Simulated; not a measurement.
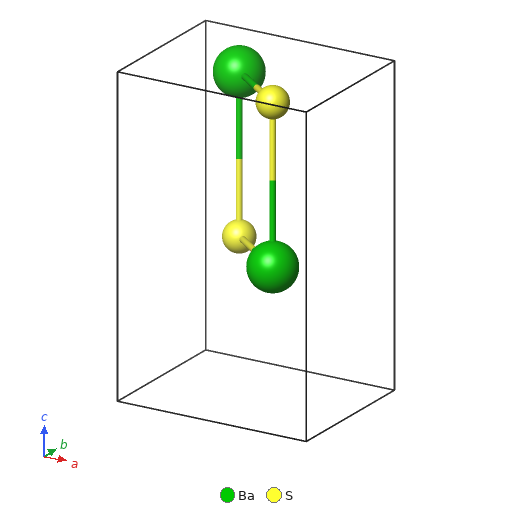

System: BaS, space group P6_3/mmc (No. 194) (cell built by us, not taken from a database). The picture shows the cell.

Structure:
```xyz
4
Lattice="5.3819 0.0000 0.0000 -2.6909 4.6608 0.0000 0.0000 0.0000 6.3833" Properties=species:S:1:pos:R:3 pbc="T T T"
Ba    0.0000    3.1072   -0.3990
Ba    2.6909    1.5536    2.7927
S     0.0000    3.1072    2.7927
S     2.6909    1.5536    5.9844
```

Calculation: Born effective charges by linear response at the zone centre, in units of the proton charge, Cartesian axes of the given cell; DFT, PBE, plane waves, PAW. Level: PBE, no spin polarisation.

```csv
setting,value
periodic directions,3
potentials,PAW
wave cutoff,420 eV
k mesh,6×6×4
```

Predict the mean Born effective charge of each atom. The cases: Ba 1; Ba 2; S 1; S 2.

All are equal in size, 2.32 e, and the charges add up to 0.00 e. Ba 1, Ba 2, S 1 and S 2 are equally anisotropic; for Ba 1: its diagonal components run from 2.15 to 2.64 e.

```tsv
atom	mean Born effective charge (e)	Born charge xx (e)	Born charge zz (e)
Ba 1	2.32	2.154	2.641
Ba 2	2.32	2.154	2.641
S 1	-2.32	-2.154	-2.641
S 2	-2.32	-2.154	-2.641
```

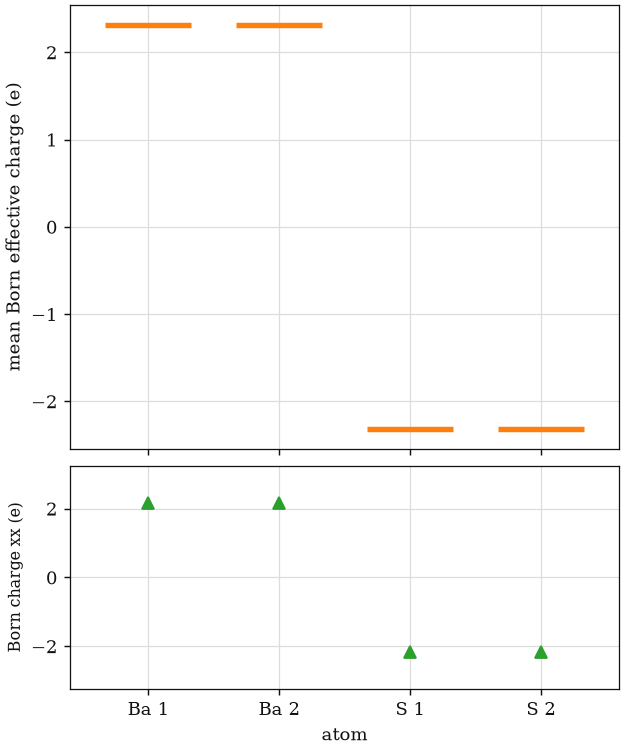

Time and hardware: the run behind this (4 atoms in its input) took 79 s (wall time) on 2 threads of Arm Neoverse V1, with a peak memory of 1.1 GiB. The command was `dft run input.yaml --threads 2 --pin off --max-ram 2211MiB --backend cpu --events-out ev --progress --plain --runs-dir out`. The host was shared, so the time is rough. The program was a development build.
